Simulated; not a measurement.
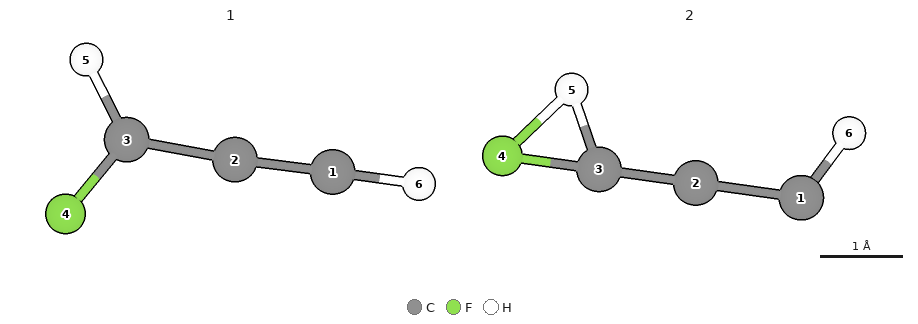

Two geometries of C₃H₂F (charge +1), drawn at one scale. One is the start of a relaxation, the other its converged end. A ball-and-stick model, seen at a tilt.

These are results of an electronic-structure code, RKS PBE-D4/def2-SVP, not measurements. Settings: force threshold 0.03 eV/Å; at most 250 steps.

Question: Which of the two is the end point?

Answer: Structure 1 is the relaxed one. After 9 accepted moves (10 points after the start) the energy has fallen by 573.4 kJ/mol. Largest force component: 11 eV/Å at the start, 0.015 eV/Å at the end. The line search rejected the trial step at point 6 of the run, counted from 0. The atom that moves furthest after the best rigid fit is F4 (0.78 Å). By element the largest moves are F 0.78 Å, H 0.73 Å, C 0.41 Å. Some distances before and after: F4–H5 1.268 → 2.021 Å, C2–C3 1.224 → 1.378 Å, C1–C2 1.335 → 1.237 Å, C3–F4 1.221 → 1.275 Å. Among the angles between lasting bonds that change: C2–C3–F4 180.0° → 121.0°, C2–C1–H6 120.7° → 179.3°, F4–C3–H5 67.1° → 115.5°. Cost: 9 s on 2 threads of Arm Neoverse V1, with other jobs on the host.
